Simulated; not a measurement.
# Simulated scanning tunnelling microscopy of Ta(111)

Constant-current images of Ta(111), simulated with r²SCAN, 18 × 18 k-points in the plane, at a sample bias of −0.7 V and +0.7 V. Heights count from the topmost atom.

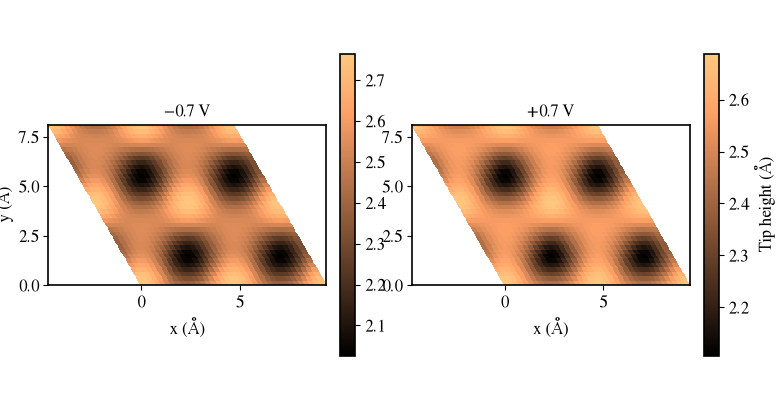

At −0.7 V, where electrons tunnel out of filled states of the sample, the tip stands highest over a Ta atom of the outermost layer, and its height varies by 0.74 Å. At +0.7 V, where electrons tunnel into empty states of the sample, the tip stands highest over a Ta atom of the outermost layer, and its height varies by 0.58 Å. Both polarities show the maximum at the same kind of site. The images rest on the density of states at the tip's centre (Tersoff–Hamann), without a real tip's shape or forces.

The run (SCF and DOS, r2SCAN, Ta, 10 atoms, k-mesh 18×18×1, cutoff 500 eV) took 1.7 min on 4 threads of Intel Xeon Platinum 8488C (Sapphire Rapids), shared host.
